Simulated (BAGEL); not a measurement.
**One shape, several levels: triplet C3H4ClF**

Wanted: a comparison of 5 runs (UHF/3-21G, ROHF/6-31G*, UHF/6-31G*, ROHF/cc-pVDZ, UHF/cc-pVDZ) of triplet C3H4ClF. 

Program for the calculation: BAGEL 1.2.2.

1 further run of the same task is left out (it didn't finish).

## 1. The system as given

C3H4ClF has 9 atoms, charge 0, and is taken as a triplet. As SMILES of the parent species, `F/C=C/CCl`. The coordinates come from a GFN2-xTB relaxation. This is one conformer, not always the lowest. That shape belongs to the parent species and isn't relaxed for this state.

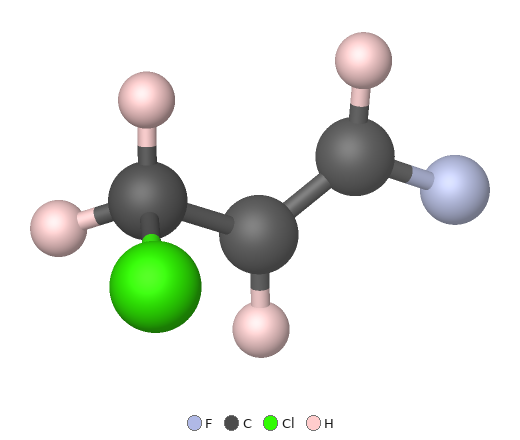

Viewed from a chosen angle; fluorine light blue, carbon dark grey, chlorine green, hydrogen pink.

## 2. A single-point energy at UHF/3-21G (density fitting with qzvpp-jkfit) (run 1)

Contents of hf.json:

```json
{ "bagel": [

{
  "title": "molecule",
  "basis": "3-21g",
  "df_basis": "qzvpp-jkfit",
  "angstrom": true,
  "geometry": [
    { "atom": "F", "xyz": [    1.968590,    1.190880,   -1.165760 ] },
    { "atom": "C", "xyz": [    0.770680,    0.644010,   -0.930220 ] },
    { "atom": "C", "xyz": [    0.515470,   -0.018010,    0.184160 ] },
    { "atom": "C", "xyz": [   -0.807360,   -0.620880,    0.477240 ] },
    { "atom": "Cl", "xyz": [   -1.636440,    0.349640,    1.748780 ] },
    { "atom": "H", "xyz": [    0.084230,    0.800650,   -1.750100 ] },
    { "atom": "H", "xyz": [    1.276460,   -0.100360,    0.946590 ] },
    { "atom": "H", "xyz": [   -0.710600,   -1.626890,    0.883190 ] },
    { "atom": "H", "xyz": [   -1.461030,   -0.619050,   -0.393880 ] }
  ]
},
{ "title": "uhf", "nopen": 2 },
{ "title": "print", "file": "orbitals.molden", "orbitals": true }

]}
```

The run is started by

```bash
$ BAGEL_NUM_THREADS=1 BAGEL hf.json > hf.out
```

The program printed:

```text
* using 1 threads per process

  ===============================================================
  ===============================================================

  *** Geometry ***

  { "atom" : "F", "xyz" : [      3.720096,      2.250437,     -2.202967 ] },
  { "atom" : "C", "xyz" : [      1.456374,      1.217003,     -1.757861 ] },
  { "atom" : "C", "xyz" : [      0.974097,     -0.034034,      0.348012 ] },
  { "atom" : "C", "xyz" : [     -1.525689,     -1.173293,      0.901853 ] },
  { "atom" : "Cl", "xyz" : [     -3.092423,      0.660724,      3.304715 ] },
  { "atom" : "H", "xyz" : [      0.159172,      1.513009,     -3.307210 ] },
  { "atom" : "H", "xyz" : [      2.412160,     -0.189653,      1.788796 ] },
  { "atom" : "H", "xyz" : [     -1.342839,     -3.074377,      1.668987 ] },
  { "atom" : "H", "xyz" : [     -2.760947,     -1.169835,     -0.744325 ] },

  Number of auxiliary basis functions:      502

  Since a DF basis is specified, we compute 2- and 3-index integrals:
    o Being stored without compression. Storage requirement is 0.013 GB

  Number of basis functions:       57
  Number of electrons      :       48

    * METHOD: MOLECULE                             0.47

  *** Open-shell HF ***

  === Nuclear Repulsion ===
   201.6042444370

      * DIIS with orbital gradients will be used.

  === UHF iteration (3-21g) ===
      0       -671.16207077          0.03334010           0.16
      1       -671.26844238          0.01997704           0.16
      2       -671.30039779          0.01079460           0.18
      3       -671.31295862          0.00249995           0.17
      4       -671.31862769          0.00099071           0.18
      5       -671.31980961          0.00033246           0.20
      6       -671.31994257          0.00013083           0.19
      7       -671.31996973          0.00006011           0.19
      8       -671.31997661          0.00002773           0.18
      9       -671.31997815          0.00001041           0.16
     10       -671.31997824          0.00000463           0.19
     11       -671.31997826          0.00000209           0.18
     12       -671.31997826          0.00000105           0.17
     13       -671.31997826          0.00000036           0.17
     14       -671.31997826          0.00000016           0.18
     15       -671.31997826          0.00000008           0.18
     16       -671.31997827          0.00000004           0.19
     17       -671.31997827          0.00000002           0.17
     18       -671.31997827          0.00000002           0.18
     19       -671.31997827          0.00000001           0.19
    * SCF iteration converged.

    * S^2 (UHF) is 2.0248

    * Permanent dipole moment:
           (    0.078985,     0.806082,     0.496151) a.u.

    * METHOD: UHF                                  3.88

    * METHOD: PRINT                                0.01

  ===============================================================
```

Wall time 5.1 s (1 thread of Intel Xeon at 2.50GHz (Skylake/Cascade Lake), shared host); peak memory 0.091 GiB.

## 3. The energy at ROHF/6-31G(d) (density fitting with qzvpp-jkfit, spherical functions) (run 2)

Contents of input.json:

```json
{ "bagel" : [

{
  "title" : "molecule",
  "basis" : "6-31gs.json",
  "df_basis" : "qzvpp-jkfit",
  "angstrom" : "true",
  "geometry" : [
    { "atom" : "F", "xyz" : [    1.968590,    1.190880,   -1.165760 ] },
    { "atom" : "C", "xyz" : [    0.770680,    0.644010,   -0.930220 ] },
    { "atom" : "C", "xyz" : [    0.515470,   -0.018010,    0.184160 ] },
    { "atom" : "C", "xyz" : [   -0.807360,   -0.620880,    0.477240 ] },
    { "atom" : "Cl", "xyz" : [   -1.636440,    0.349640,    1.748780 ] },
    { "atom" : "H", "xyz" : [    0.084230,    0.800650,   -1.750100 ] },
    { "atom" : "H", "xyz" : [    1.276460,   -0.100360,    0.946590 ] },
    { "atom" : "H", "xyz" : [   -0.710600,   -1.626890,    0.883190 ] },
    { "atom" : "H", "xyz" : [   -1.461030,   -0.619050,   -0.393880 ] }
  ]
},
{ "title" : "rohf", "nopen" : 2 },
{ "title" : "print", "file" : "orbitals.molden", "orbitals" : "true" }

]}
```

The basis set 6-31G* is read from a file made from the Basis Set Exchange's data (not shown).

The run is started by

```bash
$ BAGEL_NUM_THREADS=1 BAGEL input.json > input.out
```

The program printed:

```text
* using 1 threads per process

  ===============================================================
  ===============================================================

  *** Geometry ***

  { "atom" : "F", "xyz" : [      3.720096,      2.250437,     -2.202967 ] },
  { "atom" : "C", "xyz" : [      1.456374,      1.217003,     -1.757861 ] },
  { "atom" : "C", "xyz" : [      0.974097,     -0.034034,      0.348012 ] },
  { "atom" : "C", "xyz" : [     -1.525689,     -1.173293,      0.901853 ] },
  { "atom" : "Cl", "xyz" : [     -3.092423,      0.660724,      3.304715 ] },
  { "atom" : "H", "xyz" : [      0.159172,      1.513009,     -3.307210 ] },
  { "atom" : "H", "xyz" : [      2.412160,     -0.189653,      1.788796 ] },
  { "atom" : "H", "xyz" : [     -1.342839,     -3.074377,      1.668987 ] },
  { "atom" : "H", "xyz" : [     -2.760947,     -1.169835,     -0.744325 ] },

  Number of auxiliary basis functions:      502

  Since a DF basis is specified, we compute 2- and 3-index integrals:
    o Being stored without compression. Storage requirement is 0.027 GB

  Number of basis functions:       82
  Number of electrons      :       48

    * METHOD: MOLECULE                             0.81

  *** Open-shell HF ***

  === Nuclear Repulsion ===
   201.6042444370

      * DIIS with orbital gradients will be used.

  === ROHF iteration (6-31gs.json) ===
      0       -674.48678425          0.02883516           0.29
      1       -674.60706078          0.01802256           0.35
      2       -674.64489605          0.01041707           0.26
      3       -674.66485908          0.00247267           0.27
      4       -674.67197688          0.00109160           0.29
      5       -674.67400079          0.00038306           0.31
      6       -674.67428914          0.00014386           0.29
      7       -674.67433574          0.00008568           0.30
      8       -674.67434939          0.00003862           0.30
      9       -674.67434918          0.00001873           0.28
     10       -674.67435009          0.00000821           0.31
     11       -674.67434965          0.00000297           0.30
     12       -674.67434970          0.00000153           0.30
     13       -674.67434973          0.00000068           0.28
     14       -674.67434979          0.00000030           0.28
     15       -674.67434981          0.00000015           0.27
     16       -674.67434981          0.00000007           0.28
     17       -674.67434981          0.00000004           0.30
     18       -674.67434981          0.00000002           0.28
     19       -674.67434981          0.00000001           0.28
    * SCF iteration converged.

    * S^2 (ROHF) is 2.0000

    * Permanent dipole moment:
           (    0.058027,     0.730922,     0.468712) a.u.

    * METHOD: ROHF                                 6.33

    * METHOD: PRINT                                0.01

  ===============================================================
```

Run time: 7.8 s. Hardware: 1 thread of Intel Xeon at 2.50GHz (Skylake/Cascade Lake), shared host; peak memory 0.12 GiB.

Runs 3 to 4 aren't shown in full; the table further down has their settings and results.

## 4. A single-point energy at UHF/cc-pVDZ (density fitting with qzvpp-jkfit) (run 5)

Contents of job.json:

```json
{ "bagel" : [

{
  "title" : "molecule",
  "basis" : "cc-pvdz.json",
  "df_basis" : "qzvpp-jkfit",
  "angstrom" : "true",
  "geometry" : [
    { "atom" : "F", "xyz" : [    1.968590,    1.190880,   -1.165760 ] },
    { "atom" : "C", "xyz" : [    0.770680,    0.644010,   -0.930220 ] },
    { "atom" : "C", "xyz" : [    0.515470,   -0.018010,    0.184160 ] },
    { "atom" : "C", "xyz" : [   -0.807360,   -0.620880,    0.477240 ] },
    { "atom" : "Cl", "xyz" : [   -1.636440,    0.349640,    1.748780 ] },
    { "atom" : "H", "xyz" : [    0.084230,    0.800650,   -1.750100 ] },
    { "atom" : "H", "xyz" : [    1.276460,   -0.100360,    0.946590 ] },
    { "atom" : "H", "xyz" : [   -0.710600,   -1.626890,    0.883190 ] },
    { "atom" : "H", "xyz" : [   -1.461030,   -0.619050,   -0.393880 ] }
  ]
},
{ "title" : "uhf", "nopen" : 2 },
{ "title" : "print", "file" : "orbitals.molden", "orbitals" : "true" }

]}
```

The basis set cc-pVDZ is read from a file made from the Basis Set Exchange's data (not shown).

The run is started by

```bash
$ BAGEL_NUM_THREADS=1 BAGEL job.json > job.out
```

The program printed:

```text
* using 1 threads per process

  ===============================================================
  ===============================================================

  *** Geometry ***

  { "atom" : "F", "xyz" : [      3.720096,      2.250437,     -2.202967 ] },
  { "atom" : "C", "xyz" : [      1.456374,      1.217003,     -1.757861 ] },
  { "atom" : "C", "xyz" : [      0.974097,     -0.034034,      0.348012 ] },
  { "atom" : "C", "xyz" : [     -1.525689,     -1.173293,      0.901853 ] },
  { "atom" : "Cl", "xyz" : [     -3.092423,      0.660724,      3.304715 ] },
  { "atom" : "H", "xyz" : [      0.159172,      1.513009,     -3.307210 ] },
  { "atom" : "H", "xyz" : [      2.412160,     -0.189653,      1.788796 ] },
  { "atom" : "H", "xyz" : [     -1.342839,     -3.074377,      1.668987 ] },
  { "atom" : "H", "xyz" : [     -2.760947,     -1.169835,     -0.744325 ] },

  Number of auxiliary basis functions:      502

  Since a DF basis is specified, we compute 2- and 3-index integrals:
    o Being stored without compression. Storage requirement is 0.035 GB

  Number of basis functions:       94
  Number of electrons      :       48

    * METHOD: MOLECULE                             0.71

  *** Open-shell HF ***

  === Nuclear Repulsion ===
   201.6042444370

      * DIIS with orbital gradients will be used.

  === UHF iteration (cc-pvdz.json) ===
      0       -674.51686422          0.02103974           0.36
      1       -674.65445171          0.01397411           0.32
      2       -674.69500399          0.00686342           0.30
      3       -674.71367130          0.00255002           0.40
      4       -674.72137292          0.00099441           0.38
      5       -674.72330946          0.00039698           0.35
      6       -674.72363933          0.00014610           0.37
      7       -674.72370149          0.00007588           0.27
      8       -674.72371560          0.00004212           0.33
      9       -674.72372176          0.00001702           0.36
     10       -674.72372255          0.00000832           0.29
     11       -674.72372274          0.00000286           0.34
     12       -674.72372277          0.00000135           0.40
     13       -674.72372277          0.00000067           0.36
     14       -674.72372278          0.00000032           0.33
     15       -674.72372278          0.00000014           0.31
     16       -674.72372278          0.00000007           0.37
     17       -674.72372278          0.00000004           0.35
     18       -674.72372278          0.00000002           0.38
     19       -674.72372278          0.00000001           0.28
     20       -674.72372278          0.00000001           0.36
    * SCF iteration converged.

    * S^2 (UHF) is 2.0245

    * Permanent dipole moment:
           (    0.108755,     0.719021,     0.421145) a.u.

    * METHOD: UHF                                  7.65

    * METHOD: PRINT                                0.02

  ===============================================================
```

Run time: 9 s. Hardware: 1 thread of Intel Xeon at 2.50GHz (Skylake/Cascade Lake), shared host; peak memory 0.13 GiB.

## 5. All runs side by side

```
run                                                                level  energy (Eh)  dipole moment (D)   ⟨S²⟩  wall time
  1                         UHF/3-21G (density fitting with qzvpp-jkfit)  -671.319978               2.41  2.025      5.1 s
  2  ROHF/6-31G* (density fitting with qzvpp-jkfit, spherical functions)  -674.674350               2.21  2.000      7.8 s
  3   UHF/6-31G* (density fitting with qzvpp-jkfit, spherical functions)  -674.683542               2.20  2.025      8.7 s
  4                      ROHF/cc-pVDZ (density fitting with qzvpp-jkfit)  -674.714694               2.15  2.000      9.3 s
  5                       UHF/cc-pVDZ (density fitting with qzvpp-jkfit)  -674.723723               2.14  2.025        9 s
```

## 6. Outcome

| quantity | value |
| --- | --- |
| run 5: total energy | -674.72372 Eh |
| run 5: dipole moment | 2.14 D |
| run 5: ⟨S²⟩ | 2.025 |

In words: The dipole moment (its size) runs from 2.14 D (UHF/cc-pVDZ) to 2.41 D (UHF/3-21G). All runs together took 40 s, the longest 9.3 s.
